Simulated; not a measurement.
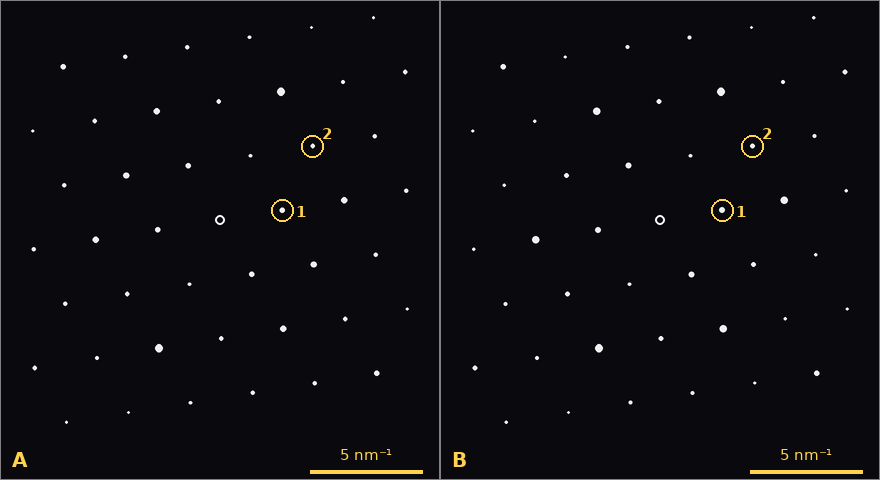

Kinematic electron diffraction patterns (300 kV, B = 0.5 Å², same scale) along [111] of the run's own cell, for the start and the end of one relaxation of Na2Ce2Sb2O with DFT, PAW plane waves, r2scan. k mesh 5×5×5. The start is a generated model structure, and the relaxation ends in the nearest stationary point of its symmetry, not necessarily the ground state. Spot 1 is 0 -1 1 and spot 2 is 1 -2 1 in both.

Start structure:

```yaml
crystal:
  lattice:
    - [0.00000, 4.44970, 0.00000]
    - [4.44970, 0.00000, 0.00000]
    - [2.22485, 2.22485, -8.87130]
  atoms:
    - { symbol: Sb, position: [0.12149, 0.12149, 0.75702] }
    - { symbol: Sb, position: [0.87851, 0.87851, 0.24298] }
    - { symbol: Na, position: [0.31880, 0.31880, 0.36240] }
    - { symbol: Na, position: [0.68120, 0.68120, 0.63760] }
    - { symbol: Ce, position: [0.50000, 0.00000, 0.00000] }
    - { symbol: Ce, position: [0.00000, 0.50000, 0.00000] }
    - { symbol: O, position: [0.50000, 0.50000, 0.00000] }
```

Which pattern belongs to the start structure, and which to the relaxed one?

Answer. A is the start: its cell gives d(1) = 3.556 Å, d(2) = 1.886 Å and an angle of 29.6°. The spot positions hardly differ, so the intensities decide: those computed from the start structure match A, and B is the relaxed structure.

Name reflections whose intensity changes strongly on relaxation.

Answer. 1 2 -3 goes from 9.3 to 1.6 % of the strongest spot; 1 1 -2 goes from 27 to 11 % of the strongest spot.

Summarise the relaxation behind the change.

Answer. The cell was held fixed; with the mean shift removed, the atoms moved by up to 0.18 Å relative to the cell (Sb most); the space group stayed I4/mmm (No. 139); the free energy fell by 42 meV an atom.

Timing: the run behind this (7 atoms in its input) took 3.5 min on 2 threads of Arm Neoverse N1, with a peak memory of 1 GiB. The command was `dft run input.yaml --threads 2 --pin off --max-ram 2560MiB --backend cpu --events-out ev --progress --plain --runs-dir out`. The host was shared with other jobs. The program was a development build.
